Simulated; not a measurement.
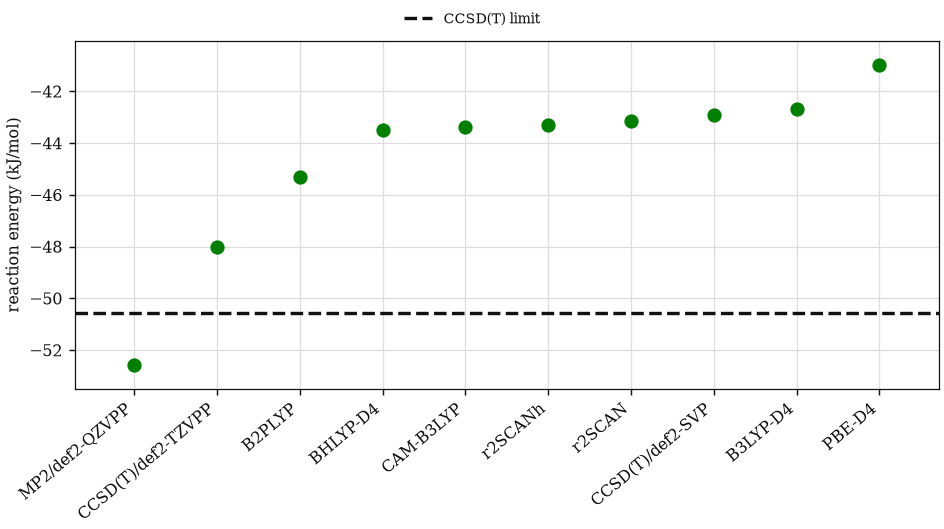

Electronic reaction energy of C₂H₈OSSi (CO[SiH2]CS) + C₂H₃ClF₂ (CC(F)(F)Cl) → CH₅FSSi (F[SiH2]CS) + C₃H₆ClFO (COC(C)(F)Cl) (SMILES in brackets) at several levels (functionals in def2-TZVPP unless a basis is named), isolated molecules at PBE0-D4 triple-zeta geometries, minima by their frequencies, no zero-point or thermal terms. The line is frozen-core CCSD(T) at the basis limit (MP2 extrapolated from triple and quadruple zeta, plus CCSD(T) less MP2 in a smaller set). B2PLYP holds a correlation term that converges slowly with the basis, so part of the distance to the limit is basis error. No dispersion term is added to B2PLYP, CAM-B3LYP, r2SCANh and r2SCAN. The distance of MP2/def2-QZVPP, CCSD(T)/def2-TZVPP and CCSD(T)/def2-SVP to the limit includes basis error.

> What do zero-point energy and temperature add?

Zero-point change 1.8 kJ/mol; at 298.15 K and 1 bar the CCSD(T) limit plus thermal terms gives an enthalpy of reaction of −49.7 and a free energy of −45.9 kJ/mol (harmonic PBE0-D4 modes, ideal gas).

> Which level comes closest to the line (CCSD(T) limit), and which misses most?

Closest MP2/def2-QZVPP (−52.6 kJ/mol), against −50.6 kJ/mol; farthest PBE-D4 (−41.0 kJ/mol).

Note: one conformer of each flexible molecule.
